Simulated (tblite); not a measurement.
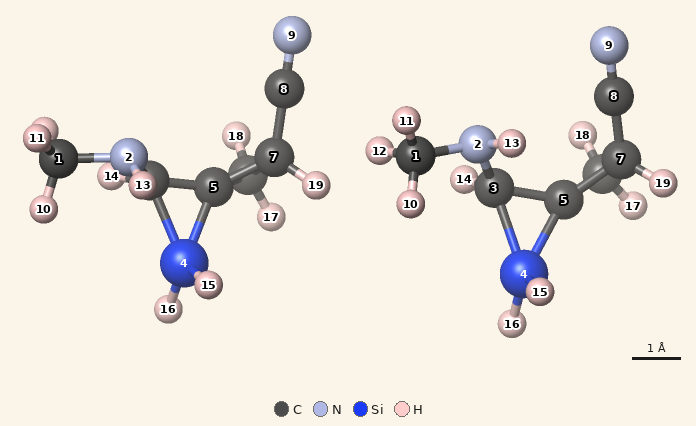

Two geometries of C6H10N2Si, drawn at one scale. One is the start of a relaxation, the other its converged end. The picture is a ball-and-stick view, seen at a tilt.

The calculation used GFN2-xTB geometry optimisation, gas phase (tblite 0.8.0). 

Q: Which geometry has the lower energy?

A: The right one is the relaxed one. The energy falls by 27.7 kcal/mol in 102 geometry steps. An H atom moves most after the best rigid fit: 1.12 Å. By element the largest moves are H 1.12 Å, N 0.93 Å, C 0.55 Å, Si 0.30 Å. Near-neighbour distances that change, for instance: C–C 1.415 → 1.509 Å, C–Si 1.804 → 1.871 Å, C–Si 1.885 → 1.931 Å, C–C 1.463 → 1.418 Å. Among the angles between lasting bonds that change: Si–C–C 126.4° → 142.6°, N–C–Si 110.5° → 124.2°, C–C–C 140.9° → 129.6°. The run took 1.4 s on 1 thread of Arm Neoverse N1, with other jobs on the host.
